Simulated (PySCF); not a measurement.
## NMR shielding calculation of C5H16GaNO

C5H16GaNO, computed with GIAO PBE0/6-31G* NMR shielding, non-relativistic, gas phase (PySCF 2.14.0).

The geometry comes from this level: GFN2-xTB. Figures and captions count atoms from 1; the log counts them from 0 in places.

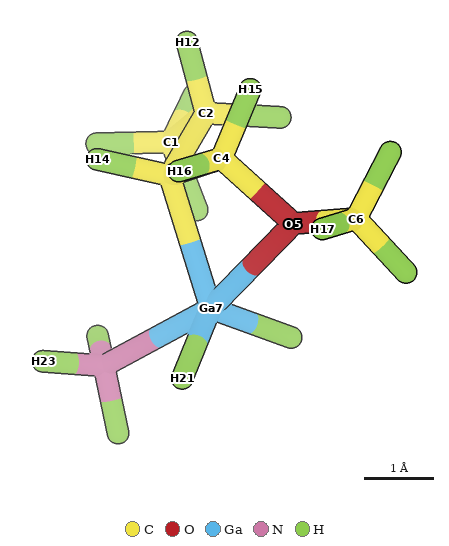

*The structure as given in the input (stick view, seen at a tilt; atoms are numbered from 1 in the order of the input). Sticks mark near contacts.*

### Results in brief

```tsv
quantity	value
outcome	converged
total energy	−2254.039805 hartree
HOMO	−6.25 eV
LUMO	1.02 eV
dipole moment	2.51 D
isotropic shielding, C	117.3 to 177.3 ppm
isotropic shielding, O	301.7 ppm
isotropic shielding, Ga	1705.7 ppm
isotropic shielding, N	239.0 ppm
isotropic shielding, H	27.6 to 31.8 ppm
hardware	1 CPU thread, shared host
wall time	51 s
peak memory	0.8 GiB
```

### Remarks

Spin–orbit coupling is left out, which matters for the heavy atoms.

### Input
```
{"job": {"xc": "PBE0", "basis": "6-31G*", "kind": "nmr", "pop": false}, "charge": 0, "multiplicity": 1}
C     -1.159718     2.336592     0.014350
C      0.254056     1.774376     0.063820
C      0.296297     0.419093     0.779807
C      1.645611    -0.254491     0.544081
O      1.416625    -1.061296    -0.610984
C      2.547293    -1.740913    -1.100740
Ga    -0.780423    -1.052920    -0.157234
N     -2.822906    -0.737187     0.706488
H     -1.784875     1.668671    -0.582254
H     -1.172114     3.324166    -0.443407
H     -1.575825     2.415174     1.018777
H      0.921540     2.491721     0.557499
H      0.607378     1.638101    -0.962595
H      0.170307     0.593357     1.857133
H      2.467045     0.451064     0.343577
H      1.935558    -0.894308     1.389289
H      2.962034    -2.415256    -0.342791
H      2.221717    -2.320330    -1.962771
H      3.319708    -1.024980    -1.407143
H     -1.251450    -0.928799    -1.623444
H     -0.779151    -2.495169     0.425859
H     -3.241963     0.177210     0.559794
H     -2.767937    -0.904336     1.708395
H     -3.440541    -1.439774     0.307922
```

The first line tells a small driver script what to run in PySCF; the rest is the geometry in Å.

Launch command:
```bash
OMP_NUM_THREADS=1 python <driver script> task.json out
```

### What the program printed
```
coarse grid: 83168 points
cycle   1  E = -2253.9255230644  dE =  1.142e-01  |g| = 7.622e-01  |ddm| = 4.134e+00
cycle   2  E = -2253.8495610975  dE =  7.596e-02  |g| = 1.014e+00  |ddm| = 1.566e+00
cycle   3  E = -2254.0375043357  dE = -1.879e-01  |g| = 1.088e-01  |ddm| = 9.510e-01
cycle   4  E = -2254.0394740072  dE = -1.970e-03  |g| = 4.327e-02  |ddm| = 1.016e-01
cycle   5  E = -2254.0398023713  dE = -3.284e-04  |g| = 9.078e-03  |ddm| = 4.139e-02
cycle   6  E = -2254.0398195437  dE = -1.717e-05  |g| = 2.636e-03  |ddm| = 1.164e-02
cycle   7  E = -2254.0398212044  dE = -1.661e-06  |g| = 4.343e-04  |ddm| = 2.629e-03
final grid: 177488 points
cycle   8  E = -2254.0398047275  dE = -1.327e-07  |g| = 5.221e-04  |ddm| = 2.429e-03
cycle   9  E = -2254.0398046902  dE =  3.728e-08  |g| = 6.541e-04  |ddm| = 1.079e-03
cycle  10  E = -2254.0398047957  dE = -1.055e-07  |g| = 4.560e-05  |ddm| = 6.094e-04
cycle  11  E = -2254.0398047962  dE = -5.111e-10  |g| = 1.205e-05  |ddm| = 5.822e-05
```

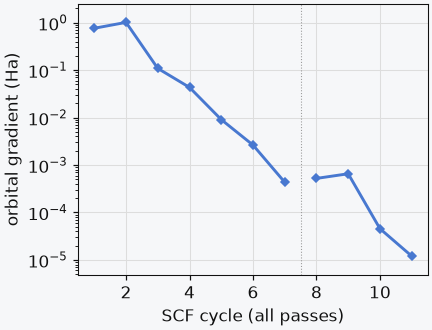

*Convergence of the self-consistent field: orbital gradient against the SCF cycle. The dotted line marks the change from a coarse to the final integration grid.*

The first 7 cycles use a coarse grid, the final grid takes over at cycle 8, and the field converges after 11 cycles in all.

```
converged SCF energy = -2254.0398047962

GIAO shielding tensors (ppm)
atom      isotropic    diamagn.    paramagn.     s11        s22        s33       span
  0 C      177.350     249.035     -71.685    165.145    173.805    193.100     27.955
  1 C      165.312     244.589     -79.276    148.399    168.487    179.052     30.653
  2 C      160.439     240.305     -79.866    144.863    161.294    175.158     30.295
  3 C      117.327     246.047    -128.720     83.669    112.598    155.715     72.046
  4 O      301.725     397.986     -96.261    234.447    333.023    337.706    103.259
  5 C      139.365     242.940    -103.576    110.847    113.890    193.357     82.510
  6 Ga    1705.740    2643.351    -937.611   1605.591   1729.244   1782.384    176.793
  7 N      239.047     320.841     -81.794    232.050    239.935    245.156     13.105
  8 H       30.981      31.875      -0.894     26.542     32.148     34.254      7.712
  9 H       31.200      30.023       1.177     26.386     28.452     38.763     12.377
 10 H       31.788      31.298       0.491     28.614     30.004     36.746      8.131
 11 H       30.472      31.219      -0.747     25.335     29.463     36.619     11.285
 12 H       30.328      31.792      -1.464     26.201     30.716     34.069      7.868
 13 H       31.193      31.574      -0.381     27.328     30.300     35.952      8.624
 14 H       29.040      31.618      -2.579     24.869     29.233     33.017      8.148
 15 H       28.495      31.388      -2.893     24.738     28.053     32.693      7.956
 16 H       29.244      28.609       0.635     25.168     26.689     35.873     10.706
 17 H       28.869      29.184      -0.315     24.366     26.500     35.742     11.375
 18 H       29.226      28.763       0.463     24.939     26.820     35.920     10.981
 19 H       27.606      31.889      -4.282     20.530     24.249     38.039     17.509
 20 H       27.601      31.833      -4.232     19.495     25.193     38.115     18.621
 21 H       31.490      29.893       1.596     24.701     29.650     40.119     15.418
 22 H       31.334      29.932       1.401     25.436     28.632     39.934     14.498
 23 H       31.333      29.328       2.005     24.789     27.565     41.644     16.856
```

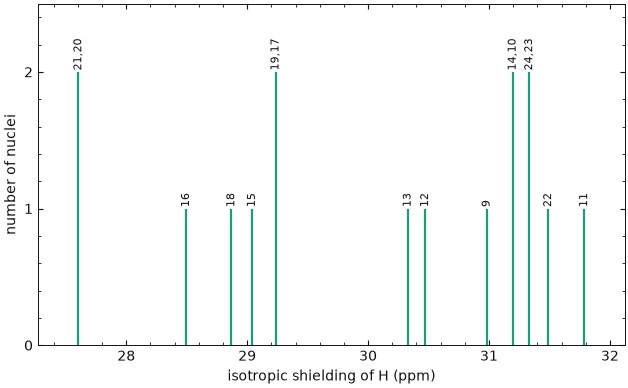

*Isotropic shieldings of the hydrogen nuclei in this fixed geometry, labelled by atom number; shielding grows to the right, so chemical shift grows to the left.*

The least shielded is H21 (27.6 ppm), the most shielded H11 (31.8 ppm).

Hardware: one thread of Arm Neoverse N1. The machine was shared with other jobs.
